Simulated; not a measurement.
# 1 ML Co on Ag(111), fcc site, 2 substrate layers, relaxed: exchange against strain, a fit and a prediction

One exchange coupling of 1 ML Co on Ag(111), fcc site, 2 substrate layers, relaxed was computed for several values of in-plane strain. Fit a simple law to all rows but one, and predict the row left out.

Program: an electronic-structure code. Level of theory: PBE; plane-wave spin-polarised DFT, collinear, PAW, exchange couplings from one run's states; PAW set soft_1. Results are calculated unless marked as measured.

In doubt: couplings from runs with rigid moments are approximate, which bears on exchange couplings and what follows from them; warnings of the run leave room for a lower electronic state (in some of the runs), so energies may not be the lowest and differences between runs may mislead.

**1. The structure**

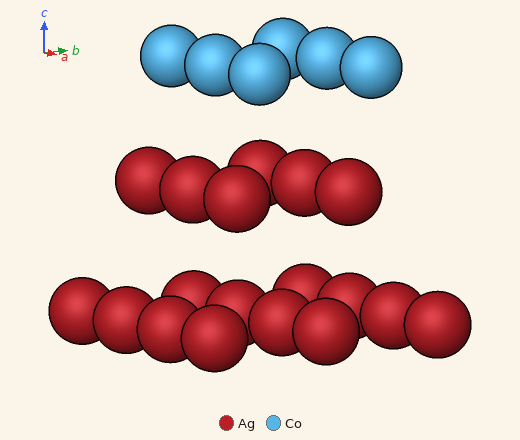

Start, viewed from the side, with the c axis up; silver red, cobalt blue. 3×2×1 cells are drawn. Some periodic images of atoms are drawn too.

The cell holds 3 atoms: 2 Ag and 1 Co. Its edges and angles: a = 2.889 Å, b = 2.889 Å, c = 18.475 Å, α = 90.0°, β = 90.0°, γ = 120.0°. Relaxed from a cell built as: pseudomorphic film on a typed substrate lattice, hard-sphere layer spacings, unrelaxed, 14 A of vacuum. Vacuum lies along c.

**2. The reference run**

input.yaml

```yaml
crystal:
  lattice:
    - [2.88888512, -2.9e-07, 0.0]
    - [-1.44444231, 2.50184804, 0.0]
    - [0.0, 0.0, 18.474925]
  atoms:
    - { symbol: Ag, position: [0.0, 0.0, 0.37597018] }
    - { symbol: Ag, position: [0.66666667, 0.33333333, 0.5070756] }
    - { symbol: Co, position: [0.33333333, 0.66666667, 0.62352022], spin: 2.0 }
magnetization:
  spin_polarized: true
kpoints:
  mp_grid: { grid: [14, 14, 1] }
  band_path:
    path:
      - [0.0, 0.0, 0.0]
      - [0.5000000005, -1.0e-09, 0.0]
      - [0.3333333337, 0.333333332, 0.0]
      - [0.0, 0.0, 0.0]
    npoints: 11
hamiltonian:
  xc: pbe
  pseudopotentials: { kind: paw, paw: { folder: soft_1 } }
scf:
  occupations: { method: fermi_dirac, width: 0.1 }
  lower_state_search: "off"
output:
  write_bands: true
  eigenstates:
    nscf_kmesh: { grid: [24, 24, 1] }
    top_band: c56
    exchange_couplings: { magnetic: [{ species: Co }], moments: rigid }
checkpoint:
  read: ground.run
```

On the command line:

```sh
dft run input.yaml --threads 4 --pin off --max-ram 8192MiB --backend cpu --events-out ev --progress --plain --runs-dir out
```

Numbers of over 12 decimals in the logs are rounded to 6 here.

What it wrote:

```text
Engine: dft, aarch64-unknown-linux-gnu
Pseudopotentials: kind: paw
Pseudopotential: Ag, paw, valence charge 19, recommended cutoff 420 eV (normal), soft_1/Ag.paw
Pseudopotential: Co, paw, valence charge 17, recommended cutoff 420 eV (normal), soft_1/Co.paw
Functional definition: PBE
  parameter kappa = 0.804
  parameter beta = 0.066725
  exchange = pbe_x(kappa = kappa, mu = beta*pi^2/3)
[...]
k-point 0 ↑: bands = [... 24 lower, 0.5020, 0.8339, 0.8339, 1.1534, 1.1534, 1.8339, 3.5297, 7.0762, ... 3 higher]
  k-point 1 ↑: bands = [... 24 lower, 0.5264, 0.8121, 0.8701, 1.0929, 1.1515, 2.0032, 3.7901, 7.1887, ... 3 higher]
  k-point 2 ↑: bands = [... 24 lower, 0.5391, 0.7568, 0.9719, 1.0425, 1.1478, 2.4327, 4.4651, 7.5258, ... 3 higher]
  k-point 23 ↓: bands = [... 24 lower, 2.5364, 2.7756, 2.8386, 6.0426, 6.2640, 7.1587, 7.8654, 8.0987, ... 3 higher]
[key lines of the parts left out:]
SCF converged after 3 iterations
Magnetization: 1.8597 μB (28.4298 up, 26.5702 down)
Free energy (F): -20305.289904 eV
Fermi energy:    2.906820 eV
```

Wall time 64 s (4 threads of Arm Neoverse V1, shared host); peak memory 0.96 GiB.

The state is ferromagnetic, the couplings are taken by the formula for rigid moments, and E = −Σ J_ij e_i·e_j over ordered pairs of unit vectors. The series follows the Co–Co pairs at 2.89 Å that are the strongest in this run. The other runs scale the plane of the sheet and the atoms with it by 1 + ε, without relaxing, and converge the same order anew.

**3. The series**

| strain ε (%) | J (meV) | mean-field temperature (K) | largest moment (μB) | cheapest rotation on the mesh | gap |
| --- | --- | --- | --- | --- | --- |
| -4 | 19.2 | 980 | 1.87 | not negative | none |
| -2 | 18.36 | 924 | 1.92 | not negative | none |
| -1 | ? | ? | ? | ? | ? |
| 0 | 17.57 | 876 | 1.97 | not negative | none |
| +1 | 17.13 | 854 | 1.99 | not negative | none |
| +2 | 16.66 | 831 | 2.01 | not negative | none |
| +4 | 15.61 | 782 | 2.04 | not negative | none |

The cheapest rotation is the lowest energy of a small turn of the moments; a negative one marks a state that is not the lowest by its couplings. Wanted: J at strain ε = -1 %.

**4. The fit**

J is a net of several terms, and no law is assured; as a first guess try a power of the distance, |J| ∝ d^(−n), a straight line of ln|J| against ln(1 + ε): ln|J| = a + b ln(1 + ε), with n = −b.

| x = ln(1 + ε) | y = ln\|J\| | x − x̄ | y − ȳ | fit |
| --- | --- | --- | --- | --- |
| -0.04082 | 2.955 | -0.0421 | 0.0994 | 2.962 |
| -0.02020 | 2.910 | -0.0215 | 0.0547 | 2.910 |
| 0 | 2.866 | -0.00132 | 0.0107 | 2.859 |
| 0.009950 | 2.841 | 0.00863 | -0.0147 | 2.834 |
| 0.01980 | 2.813 | 0.0185 | -0.0425 | 2.809 |
| 0.03922 | 2.748 | 0.0379 | -0.108 | 2.760 |

With x̄ = 0.001325 and ȳ = 2.856, least squares gives b = Σ(x − x̄)(y − ȳ)/Σ(x − x̄)² = -2.533 and a = ȳ − b x̄ = 2.859. At x = -0.01005 the line gives y = 2.884, so J = 17.9 meV.

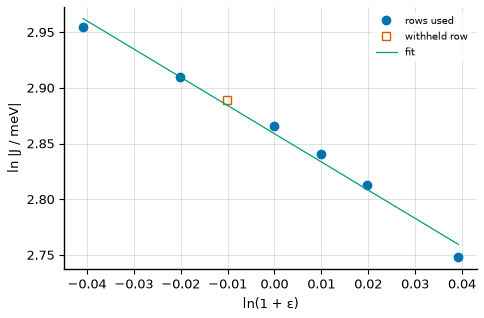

The straight-line fit, with the withheld run beside it.

**5. Summary of results**

```
J predicted by the fit                     : 17.9 meV
J of the withheld run                      : 18.0 meV
mean-field temperature of the withheld run : 899 K
largest moment of the withheld run         : 1.95 μB
its cheapest rotation and gap              : not negative, none
```

**Reading.** The fit predicts 17.9 meV, and the withheld run gave 18.0 meV: a miss of under 1 %. The line holds the rows used within 2 % of J. The mean exponent is n = 2.5; between neighbouring rows it runs from 2.2 to 3.4. In 7 of the 7 runs the program gave no Tyablikov temperature (low dimensional).

Caveats: Computed site moments are counted inside spheres whose size follows the cell. Couplings at rigid moments can miss size and sign. Atoms were strained with the cell and not relaxed. Temperatures are mean-field values for classical spins, which lie above the model's own transition. Against total energies, these couplings put the other orders at 154 meV («antiferro q=(0,1/2,0) +−», self-consistent 126) a magnetic atom above «ferro +» (free energies at a smearing of 0.1 eV; pairs out to 7.6 Å, the last 1 Å of which moves the sums by up to 4.1 meV; q in fractions of the reciprocal vectors of the smallest cell). The program's own search for lower states was off in the run that this rests on.

[Logs and program files are shortened in this print: banners, set-up blocks, solver, clock and traceback lines can be left out without a mark of their own.]

[Logs are printed without paths, hosts, clocks, repeated set-up lines and the standing remarks that a program may print on its own settings, such as how far it seeks lower states.]

[Hosts, paths, dates, database ids (printed as entryN), source tags and the programs' standing remarks are cut or masked in the printed files.]

[Where a cell is said to come from a database of computed structures, the database is the Materials Project.]
